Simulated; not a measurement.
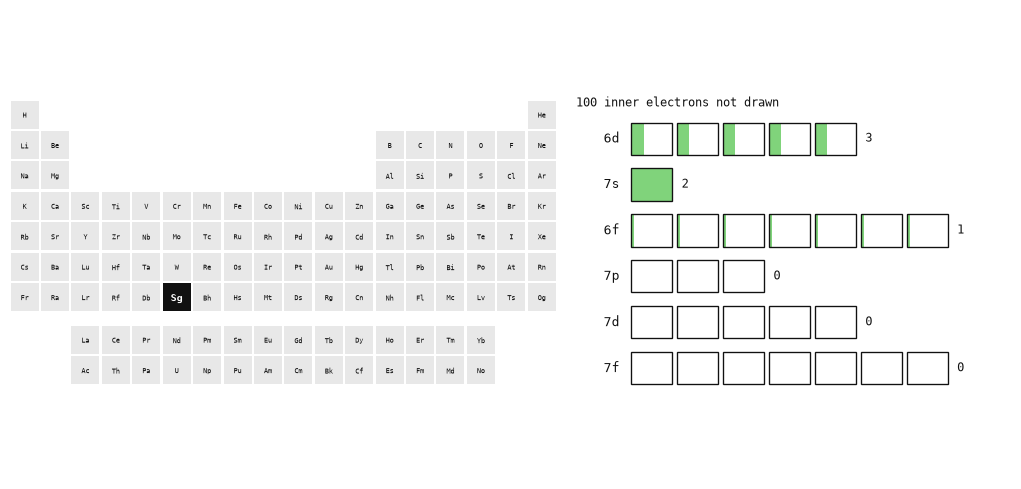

*Left, the place of seaborgium in the periodic table; right, the outer shells as the input fills them: a box for each of the 2l + 1 orbitals, shaded by the share of the shell that is filled, with the electron count at the right.*

Run report: Sg, atomic calculation

Sg, configuration [Rn] 5f14 6d3 7s2 6f1 7p0 7d0 7f0. Level asked for: scalar-relativistic Kohn-Sham, exchange-only PBE, spin-polarised, spherical densities, finite nucleus (a radial solver).

Input:
```
Z 106
configuration [Rn] 5f14 6d3 7s2 6f1 7p0 7d0 7f0
relativity scalar-relativistic
functional pbe,
spin polarised
nucleus finite rms 5.9666 fm
c 137.035999084
```

Energies in input and log are in hartree, lengths in bohr (the nuclear radius in fm).

Launched within a batch (the task file carries these settings):
```bash
python <driver script> task.json out
```

Log:
```
1s      1   1.0000       -6089.67919543
2s      1   1.0000       -1207.27201935
2p      1   3.0000        -941.12327162
3s      1   1.0000        -318.40841111
3p      1   3.0000        -246.74031618
3d      1   5.0000        -197.93307075
4s      1   1.0000         -87.98262025
4p      1   3.0000         -64.72816081
4d      1   5.0000         -46.12955440
4f      1   7.0000         -28.06991845
5s      1   1.0000         -21.49493111
5p      1   3.0000         -13.89408629
5d      1   5.0000          -7.32491428
5f      1   7.0000          -1.32073274
6s      1   1.0000          -3.56533355
6p      1   3.0000          -1.73006293
6d      1   3.0000          -0.36687463
7s      1   1.0000          -0.45431683
6f      1   1.0000          -0.01352574
7p      1   0.0000          -0.29369411
7d      1   0.0000          -0.07888639
7f      1   0.0000          -0.02177391
1s      2   1.0000       -6089.67934005
2s      2   1.0000       -1207.26970697
2p      2   3.0000        -941.12120273
3s      2   1.0000        -318.40790630
3p      2   3.0000        -246.73980084
3d      2   5.0000        -197.93172130
4s      2   1.0000         -87.98090845
4p      2   3.0000         -64.72660906
4d      2   5.0000         -46.12766622
4f      2   7.0000         -28.06820049
5s      2   1.0000         -21.49064625
5p      2   3.0000         -13.89058286
5d      2   5.0000          -7.32145684
5f      2   7.0000          -1.30759425
6s      2   1.0000          -3.53878046
6p      2   3.0000          -1.67531527
6d      2   0.0000          -0.78987306
7s      2   1.0000          -0.38709301
6f      2   0.0000          -0.03434161
7p      2   0.0000          -0.29369411
7d      2   0.0000          -0.07888639
7f      2   0.0000          -0.02177391
Etot -40447.37153003605
Ekin 51248.662951356746
Encl -105731.45358372622
Eh 14642.47629005124
Exc -607.0571877178131
err 0.00015476986737289207
it 170
```

Outcome:

- outcome: not converged
- total energy: −40447.3715 hartree
- kinetic energy: 51248.6630 hartree
- electron–nucleus energy: −105731.4536 hartree
- Hartree energy: 14642.4763 hartree
- exchange–correlation energy: −607.057188 hartree
- SCF iterations: 170
- hardware: 1 CPU thread, shared host
- wall time: 3.4 s

What went wrong:

The run did not meet its convergence test in 170 iterations, so its last values are not results.
